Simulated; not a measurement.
# P on Pt(100): the work function

The potential energy of an electron, averaged over planes parallel to the surface, for a clean slab of Pt(100) and one with P on its upper face (PBE). Zero is each slab's Fermi level.

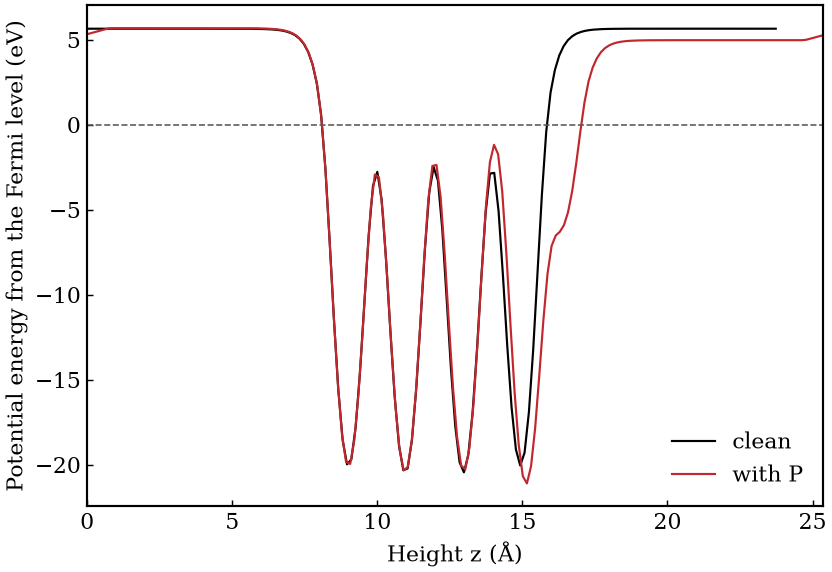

There is one P atom to 15.4 Å² of surface. P lowers the work function of the covered face from 5.66 to 4.98 eV; the bare lower face of the same slab stays at 5.69 eV. A drop means that the layer carries a dipole with its positive end outwards, of 0.06 e Å for each adsorbate. The slopes at the cell's edges are the counter-step of the dipole correction.

Unless a measurement is named, the values are calculated.

Measured cost of the runs behind these results (PBE, cutoff 420 eV), all on 4 threads of Arm Neoverse V1, shared host:

| run | formula | atoms | k-mesh | wall time |
| --- | --- | --- | --- | --- |
| relaxation of atoms | Pt | 4 | 12×12×1 | 27 s |
| relaxation of atoms and DOS | PPt8 | 18 | 6×6×1 | 3.9 min |
